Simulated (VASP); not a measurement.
# A VASP study of WSe2 (r2SCAN + rVV10): structure first, properties next, part 4 of 11

Aim: relax WSe2 with r2SCAN + rVV10, compute its properties on that cell and hold them against experiment. The start is a cell from a database of measured crystal structures.

VASP 6.6.1, plane waves and PAW; the level of theory is named at each step.

So far, gap on the k-mesh (eV): step 2 (relaxing cell and atoms (r2SCAN + rVV10)) 1.24.

The database entry behind the starting cell differs from later determinations by our own check (a about 0.2 % long), so it need not match the best structure at ambient conditions.

**6. Density of states (r2SCAN + rVV10)**

Level of this step: r2SCAN with rVV10; plane waves and PAW (W, Se) (VASP).

Here the states are counted by energy and projected on the atoms. The mesh is finer than in the run before.

File INCAR:

```
SYSTEM = WSe2
PREC = Accurate
ENCUT = 400
EDIFF = 1E-06
NELM = 100
ISMEAR = -5
SIGMA = 0.05
LREAL = .FALSE.
ALGO = Normal
METAGGA = R2SCAN
LUSE_VDW = .TRUE.
IVDW_NL = 2
BPARAM = 11.95
CPARAM = 0.0093
LASPH = .TRUE.
NBANDS = 34
LORBIT = 11
LWAVE = .FALSE.
LCHARG = .FALSE.
KPAR = 4
NEDOS = 2001
```

File POSCAR:

```
WSe2
1.0
    3.2971824212      0.0000000000      0.0000000000
   -1.6485912106      2.8554437377      0.0000000000
    0.0000000000      0.0000000000     13.1592392706
W Se
2 4
Direct
    0.3333333333      0.6666666667      0.2500000000
    0.6666666667      0.3333333333      0.7500000000
    0.3333333333      0.6666666667      0.6234663120
    0.6666666667      0.3333333333      0.1234663120
    0.3333333333      0.6666666667      0.8765336880
    0.6666666667      0.3333333333      0.3765336880
```

File KPOINTS:

```
Automatic mesh
0
Gamma
14 14 3
0 0 0
```

PAW data sets: W and Se (PBE family, release 64).

Run with:

```
mpirun -np 4 vasp_std
```

The log of the run:

```text
[... set-up lines as in an earlier step ...]
 entering main loop
       N       E                     dE             d eps       ncg     rms          rms(c)
Total rVV10 correction in eV:      0.7225906    50.8315464
Total rVV10 correction in eV:      0.7225906    50.8315464
Total rVV10 correction in eV:      0.7225906    50.8315464
Total rVV10 correction in eV:      0.7225906    50.8315464
DAV:   1     0.211942097675E+02    0.21194E+02   -0.13233E+04  3264   0.771E+02
DAV:   2    -0.156775136446E+03   -0.17797E+03   -0.16606E+03  4070   0.190E+02
DAV:   3    -0.168162793770E+03   -0.11388E+02   -0.11232E+02  4174   0.479E+01
DAV:   4    -0.168269337140E+03   -0.10654E+00   -0.10640E+00  4046   0.513E+00
DAV:   5    -0.168270137082E+03   -0.79994E-03   -0.79962E-03  4162   0.439E-01    0.290E+01
Total rVV10 correction in eV:      0.7246499    50.8315459
Total rVV10 correction in eV:      0.7246499    50.8315459
Total rVV10 correction in eV:      0.7246499    50.8315459
Total rVV10 correction in eV:      0.7246499    50.8315459
DAV:   6    -0.163305536258E+03    0.49646E+01   -0.43565E+00  4238   0.113E+01    0.118E+01
Total rVV10 correction in eV:      0.7235344    50.8315459
Total rVV10 correction in eV:      0.7235344    50.8315459
Total rVV10 correction in eV:      0.7235344    50.8315459
Total rVV10 correction in eV:      0.7235344    50.8315459
DAV:   7    -0.163202841320E+03    0.10269E+00   -0.19985E+00  3842   0.900E+00    0.920E+00
Total rVV10 correction in eV:      0.7310570    50.8315459
Total rVV10 correction in eV:      0.7310570    50.8315459
Total rVV10 correction in eV:      0.7310570    50.8315459
Total rVV10 correction in eV:      0.7310570    50.8315459
DAV:   8    -0.163019733200E+03    0.18311E+00   -0.35384E-01  4320   0.384E+00    0.912E-01
Total rVV10 correction in eV:      0.7339526    50.8315459
Total rVV10 correction in eV:      0.7339526    50.8315459
Total rVV10 correction in eV:      0.7339526    50.8315459
Total rVV10 correction in eV:      0.7339526    50.8315459
DAV:   9    -0.163024543164E+03   -0.48100E-02   -0.49481E-02  3580   0.120E+00    0.121E+00
Total rVV10 correction in eV:      0.7377981    50.8315459
Total rVV10 correction in eV:      0.7377981    50.8315459
Total rVV10 correction in eV:      0.7377981    50.8315459
Total rVV10 correction in eV:      0.7377981    50.8315459
DAV:  10    -0.163026231366E+03   -0.16882E-02   -0.88751E-03  4184   0.388E-01    0.234E-01
Total rVV10 correction in eV:      0.7378425    50.8315459
Total rVV10 correction in eV:      0.7378425    50.8315459
Total rVV10 correction in eV:      0.7378425    50.8315459
Total rVV10 correction in eV:      0.7378425    50.8315459
DAV:  11    -0.163026242036E+03   -0.10670E-04   -0.30384E-04  3842   0.963E-02    0.264E-01
Total rVV10 correction in eV:      0.7385393    50.8315459
Total rVV10 correction in eV:      0.7385393    50.8315459
Total rVV10 correction in eV:      0.7385393    50.8315459
Total rVV10 correction in eV:      0.7385393    50.8315459
DAV:  12    -0.163026213709E+03    0.28326E-04   -0.13391E-04  4158   0.721E-02    0.558E-02
Total rVV10 correction in eV:      0.7381956    50.8315459
Total rVV10 correction in eV:      0.7381956    50.8315459
Total rVV10 correction in eV:      0.7381956    50.8315459
Total rVV10 correction in eV:      0.7381956    50.8315459
DAV:  13    -0.163026222875E+03   -0.91661E-05   -0.30675E-05  3702   0.293E-02    0.474E-02
Total rVV10 correction in eV:      0.7382284    50.8315459
Total rVV10 correction in eV:      0.7382284    50.8315459
Total rVV10 correction in eV:      0.7382284    50.8315459
Total rVV10 correction in eV:      0.7382284    50.8315459
DAV:  14    -0.163026222516E+03    0.35939E-06   -0.31426E-06  3772   0.877E-03
Total rVV10 correction in eV:      0.7382178    50.8315459
Total rVV10 correction in eV:      0.7382178    50.8315459
Total rVV10 correction in eV:      0.7382178    50.8315459
Total rVV10 correction in eV:      0.7382178    50.8315459
Total rVV10 correction in eV:      0.7382352    50.8315459
Total rVV10 correction in eV:      0.7382352    50.8315459
Total rVV10 correction in eV:      0.7382352    50.8315459
Total rVV10 correction in eV:      0.7382352    50.8315459
   1 F= -.16302622E+03 E0= -.16302622E+03  d E =0.000000E+00
```

Wall time 2.8 min (4 MPI ranks of Intel Xeon 6975P-C (Granite Rapids), shared host); peak memory 1.9 GiB.

OUTCAR, selected parts (step 6):

```text
   k-points           NKPTS =     48   k-points in BZ     NKDIM =     48   number of bands    NBANDS=     34

   NELECT =      36.0000    total number of electrons

 E-fermi :   4.9105

 k-point     1 :       0.0000    0.0000    0.0000
  band No.  band energies     occupation
    ...
     14       3.2585      2.00000
     15       3.2585      2.00000
     16       3.6364      2.00000
     17       3.8401      2.00000
     18       4.8984      2.00000
     19       7.6865      0.00000
     20       7.6865      0.00000
     21       7.7293      0.00000
     22       7.7293      0.00000
     23       7.7960      0.00000
    ...

  Total        0.0484016      0.0484016     -0.0243624      0.0000000      0.0000000      0.0000000
  in kB        0.6259260      0.6259260     -0.3150534      0.0000000      0.0000000      0.0000000
  external PRESSURE =       0.3122662 kB  Pullay stress =       0.0000000 kB

 POSITION                                       TOTAL-FORCE (eV/Angst)
 -----------------------------------------------------------------------------------
     -0.00000      1.90363      3.28981         0.000000      0.000000      0.000000
      1.64859      0.95181      9.86943        -0.000000     -0.000000      0.000000
     -0.00000      1.90363      8.20434        -0.000000      0.000000      0.001139
      1.64859      0.95181      1.62472         0.000000     -0.000000      0.001139
     -0.00000      1.90363     11.53452        -0.000000     -0.000000     -0.001139
      1.64859      0.95181      4.95490         0.000000     -0.000000     -0.001139
 -----------------------------------------------------------------------------------
    total drift:                               -0.000000      0.000000     -0.000000

  FREE ENERGIE OF THE ION-ELECTRON SYSTEM (eV)
  ---------------------------------------------------
  free  energy   TOTEN  =      -163.0262225161 eV

  energy  without entropy=     -163.0262225161  energy(sigma->0) =     -163.02622252

[... 7 parts as in an earlier step ...]

[... 9 further parts left out ...]
```

This step gave:

| Item | Value |
| --- | --- |
| irreducible k-points | 48 |
| free energy (TOTEN) | -163.0262 eV |
| Fermi energy | 4.910 eV |
| pressure | 0.03123 GPa |
| conduction bottom at k | 0.2143, 0.1429, 0 |
| least direct gap at k | 0.3571, 0.2857, 0 |
| gap on the k-mesh | 1.166 eV |
| least direct gap on the k-mesh | 1.757 eV |

The density of states has structure finer than the step of the table below, so its rows give means over 1 eV, whole bins alone (the curve runs from -12.0 to 2.97 eV). Peaks (eV: height): total -4.5: 14.4, 2.2: 11.3, 2.5: 10.4, 2.7: 9.96; W d -4.5: 3.88, -1.1: 4.64, 2.2: 7.77, 2.5: 6.92; Se p -4.5: 4.74, -3.7: 3.08, -2.5: 3.59, -2.4: 3.14; Se d -4.5: 0.156, 2.2: 0.176, 2.4: 0.263, 2.7: 0.242; W s -6.1: 0.623, -5.2: 0.318, -4.8: 0.292, -4.6: 0.346.

States under -12.0 eV and over 3.0 eV are left out. The density of states by energy, zero at the valence-band top; means over each step; values in states/eV/cell:

```csv
energy (eV),total,W d,Se p,Se d,W s
-8,0,0,0,0,0
-7,1.01,0.115,0.317,0.00599,0.145
-6,4.38,0.843,1.45,0.0329,0.318
-5,4.44,0.922,1.51,0.0375,0.197
-4,4.47,1.23,1.62,0.0463,0.0609
-3,4.62,1.49,1.69,0.0531,0.0275
-2,5.13,1.26,2.10,0.0530,0.0197
-1,3.98,2.05,0.856,0.0492,0.0291
0,0.262,0.162,0.0422,0.00289,0.00461
1,0.378,0.206,0.0490,0.0103,0.00250
2,6.06,3.86,0.816,0.123,0.0693
```

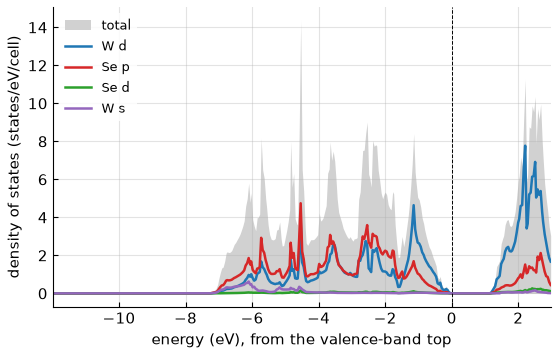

Density of states against energy.

The gap on this mesh is 1.17 eV, over the 1.13 eV of the band run, since this mesh misses a band edge. In the top eV of the valence band the largest shares in the PAW spheres are W d 57 % and Se p 18 %. The rest lies in smaller channels or between the spheres.

(Continued in part 5 of 11.)

[Lines on the potential files, build, host, timing and source positions are cut from VASP's logs without a mark.]

[Logs are printed without paths, hosts, clocks, repeated set-up lines and the standing remarks that a program may print on its own settings, such as how far it seeks lower states.]

[Hosts, paths, dates, database ids (printed as entryN), source tags and the programs' standing remarks are cut or masked in the printed files.]

[A measured line is paired with the nearest computed mode of its activity, which favours agreement.]

[In band tables of VASP the shares of atoms and orbitals are scaled to a sum of 1 inside the atoms' spheres.]
